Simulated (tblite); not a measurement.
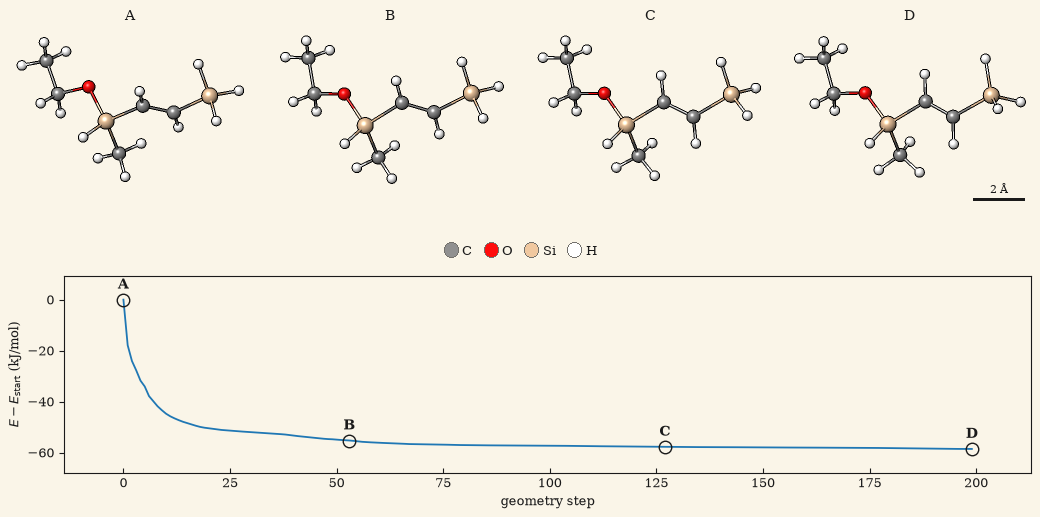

Frames of a relaxation of C5H14OSi2, marked on the history of the run. A ball-and-stick model, seen at a tilt.

Method: GFN2-xTB geometry optimisation, gas phase (tblite 0.8.0). 

Describe the path.

Over 199 geometry steps the energy falls by 58.6 kJ/mol. The largest move after the best rigid fit is that of an H atom, 1.55 Å. Largest moves by element: H 1.55 Å, C 0.54 Å, O 0.28 Å, Si 0.26 Å. Near-neighbour distances that change, for instance: O–Si 1.703 → 1.626 Å, C–Si 1.853 → 1.906 Å, C–Si 1.827 → 1.879 Å, C–H 1.128 → 1.087 Å. Bond angles that change, for instance: C–O–Si 112.9° → 129.0°, C–C–Si 117.2° → 125.8°, C–C–H 122.9° → 117.6°. Groups turn about C–Si by about 65°, C–Si by about 40°, C–Si by about 20°. The run took 3.1 s on 1 thread of Arm Neoverse N1, on a shared host. From step 0 to 53: an H atom moves most (0.62 Å), energy −55.3 kJ/mol. From step 53 to 127: an H atom moves most (0.80 Å), energy −2.48 kJ/mol. From step 127 to 199: an H atom moves most (0.67 Å), energy −0.83 kJ/mol.

```
step  E − E(0), kJ/mol
   0              0.00
   1            -17.90
   2            -24.07
   3            -27.73
   4            -31.76
   5            -34.07
   6            -37.84
   7            -39.86
   8            -41.81
   9            -43.35
  10            -44.75
  20            -50.46
  30            -51.99
  40            -53.34
  50            -54.93
  60            -56.15
  70            -56.74
  80            -57.06
  90            -57.19
 100            -57.30
 109            -57.45
 119            -57.59
 129            -57.77
 139            -57.88
 149            -57.94
 159            -58.04
 169            -58.09
 179            -58.23
 189            -58.47
 199            -58.57
```
